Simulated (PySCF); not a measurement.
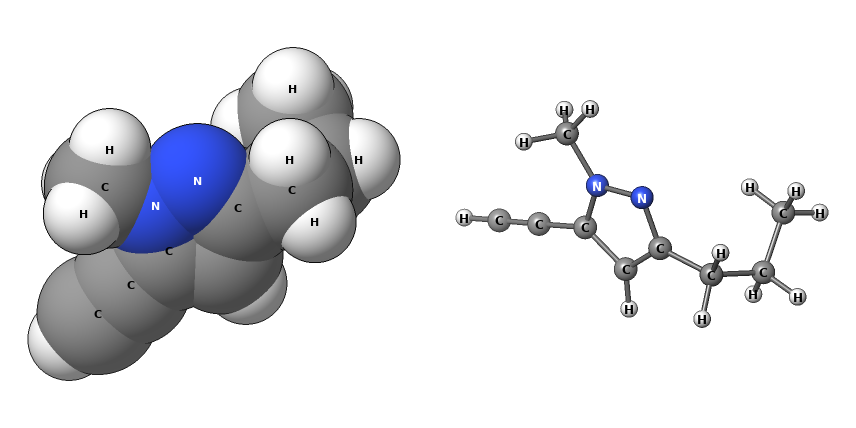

Both panels show the same species.

Describe the molecule.

Formula C9H12N2. As SMILES it reads `C#Cc1cc(CCC)nn1C`. Independent rings (smallest set): 1 of 5 members, 1 of them aromatic. Among its groups: alkyne. This geometry has C1 symmetry. Coordination: 2 C linear; 3 C trigonal planar; 4 C tetrahedral; 1 N bent; 1 N trigonal planar.

The parts below concern this one geometry. Atoms keep their numbers from picture to picture. Computed geometry: PBE0-D3(BJ)/def2-SVP optimisation. No frequency run is at hand to confirm it as a minimum.

Shape

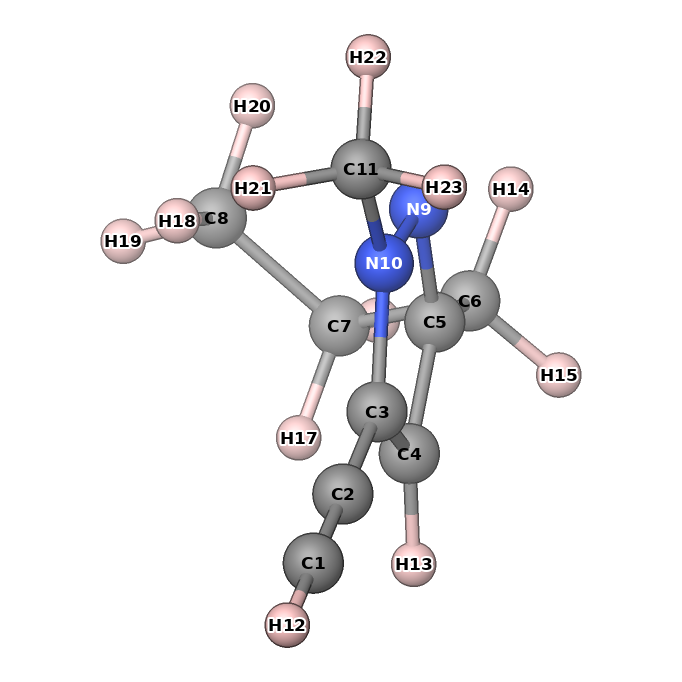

C6 lies behind C5. The molecule seen a little off the C5–C6 bond, C5 in front. Atoms fade into the background with distance from the viewer. No frequency run is at hand to confirm it as a minimum.

> What is the torsion angle N9–C5–C6–C7? The sign is positive where the front bond must turn clockwise to cover the back bond.

−104°, anticlinal.

NMR shielding

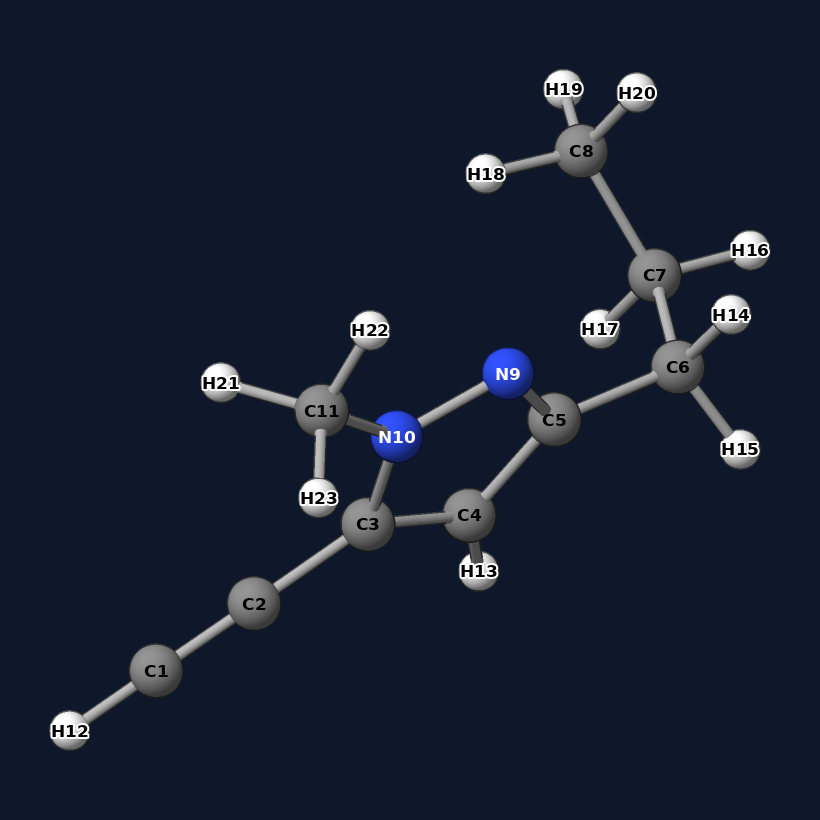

The questions are on isotropic NMR shieldings of the H atoms. No frequency run is at hand to confirm it as a minimum. Method: GIAO PBE0/pcSseg-1 NMR shielding, non-relativistic, gas phase (PySCF 2.14.0).

> Which H atom is the most shielded (lowest chemical shift)?

H20 (30.60 ppm).

> Which H atom is the least shielded (highest chemical shift)?

H13 (24.80 ppm).

> How wide is the range of H shifts?

5.80 ppm.

List the isotropic NMR shieldings of the H atoms.

```
atom  σ (ppm)
 H12    27.58
 H13    24.80
 H14    28.89
 H15    28.58
 H16    29.71
 H17    29.94
 H18    30.53
 H19    30.42
 H20    30.60
 H21    27.52
 H22    27.30
 H23    27.61
```

Dipole moment

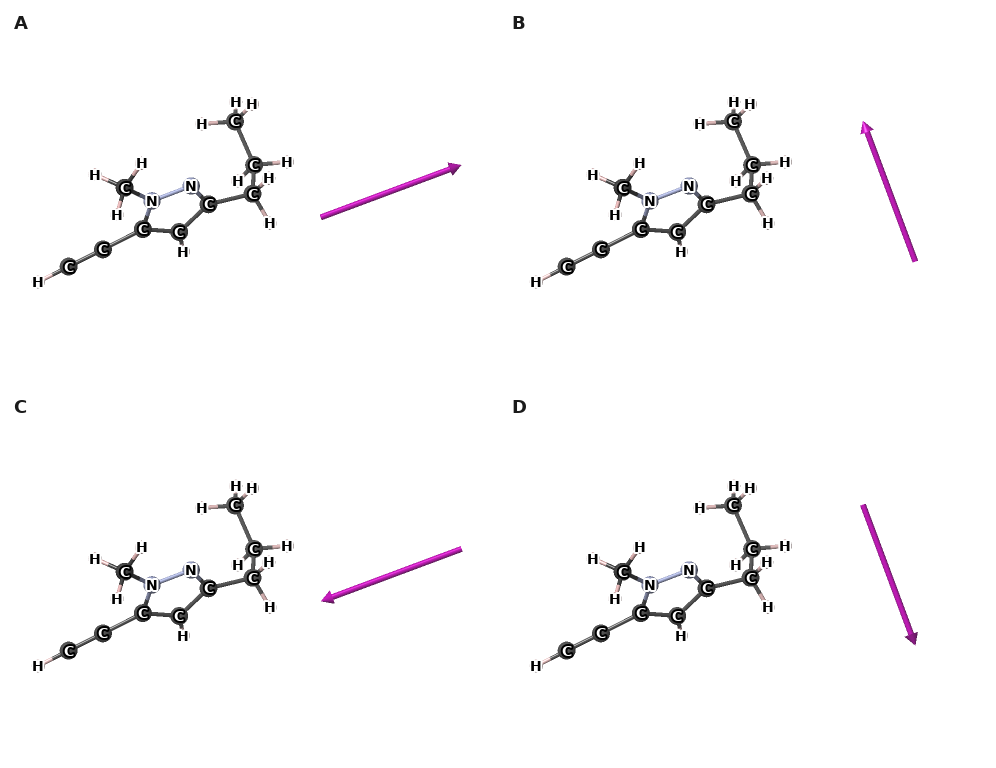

The same molecule four times, each with an arrow. No frequency run is at hand to confirm it as a minimum. Method: CAM-B3LYP/def2-SVPD, gas phase (PySCF 2.14.0).

> Which arrow points along the dipole moment, from the negative to the positive end?

C. The dipole moment is 1.52 D.

Ring current

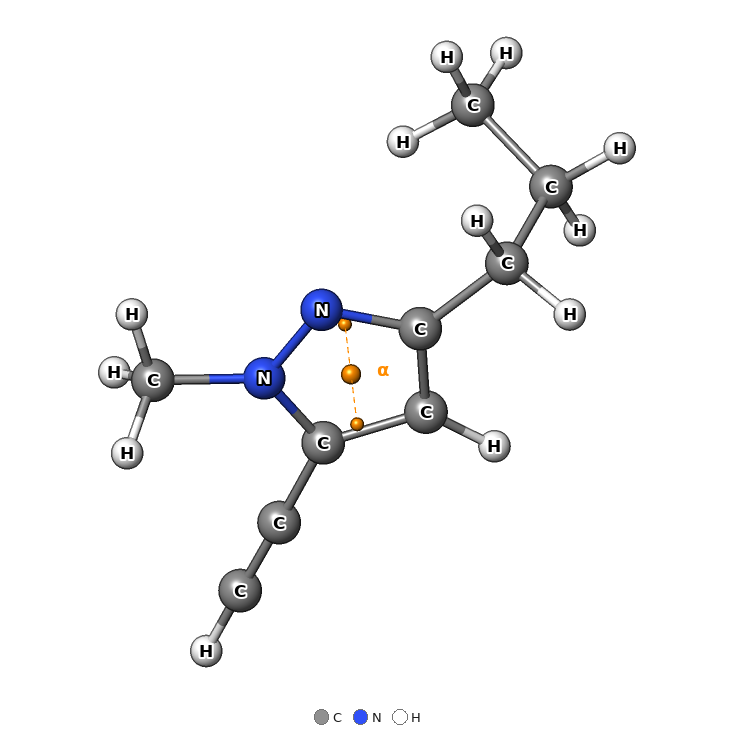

The small points mark where nucleus-independent chemical shifts (NICS) were computed: at the centre of each lettered ring and 1 Å above and below it. No frequency run is at hand to confirm it as a minimum. Properties computed with GIAO PBE0/pcSseg-1 NMR shielding, non-relativistic, gas phase (PySCF 2.14.0).

Give NICS(0), NICS(1) and the out-of-plane component NICS(1)zz for each ring (means of the two sides).

```tsv
ring	members	NICS(0)	NICS(1)	NICS(1)zz
α	C3N2	−12.7	−11.3	−27.7
```

Values in ppm.

> What do the values say about the ring currents?

Ring α: diatropic, as in an aromatic ring. NICS is one index among several.

Wall time of the runs with 23 atoms in the input: PBE0/pcSseg-1 NMR shielding, 62 s; TDDFT CAM-B3LYP/def2-SVPD, 1.9 min; PBE0-D3(BJ)/def2-SVP geometry optimisation, 3.6 min. They ran on 2 threads of Intel Xeon Platinum 8259CL. This isn't a like-for-like benchmark. The hosts were shared with other jobs.
